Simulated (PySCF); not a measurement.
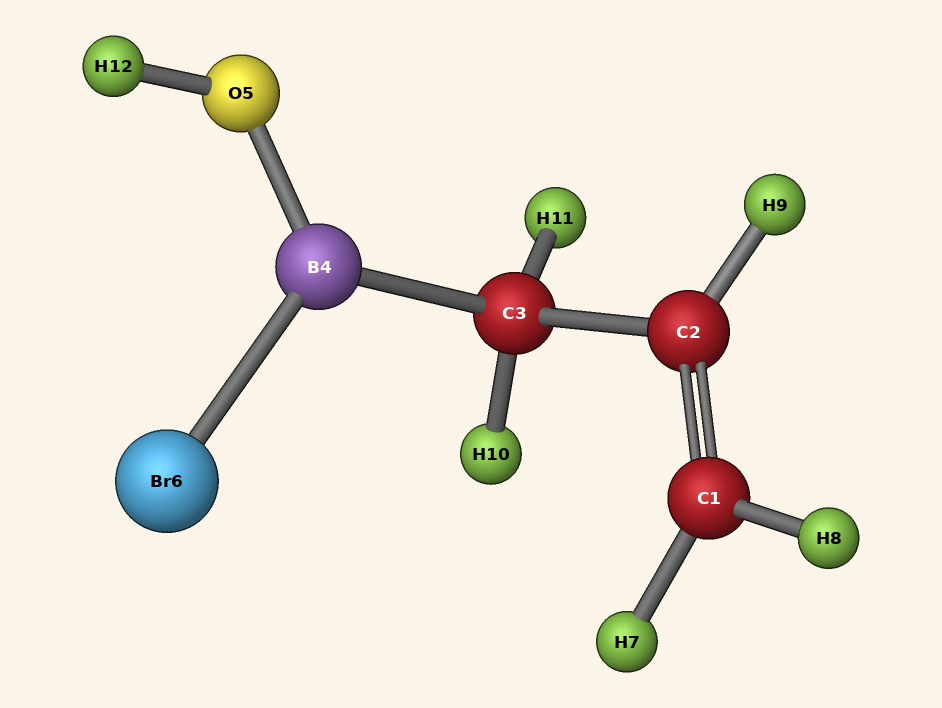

The questions are on isotropic NMR shieldings of the H atoms. Geometry: a frame of a GFN2-xTB molecular-dynamics simulation, not a minimum. Method: GIAO PBE0/pcSseg-1 NMR shielding, non-relativistic, gas phase (PySCF 2.14.0).

List the isotropic NMR shieldings of the H atoms.

| atom | σ (ppm) |
| --- | --- |
| H7 | 24.57 |
| H8 | 26.36 |
| H9 | 25.60 |
| H10 | 29.89 |
| H11 | 30.30 |
| H12 | 24.90 |

Run time: the PBE0/pcSseg-1 NMR shielding run behind this (12 atoms in its input) took 42 s of wall time on one thread (processor not recorded).
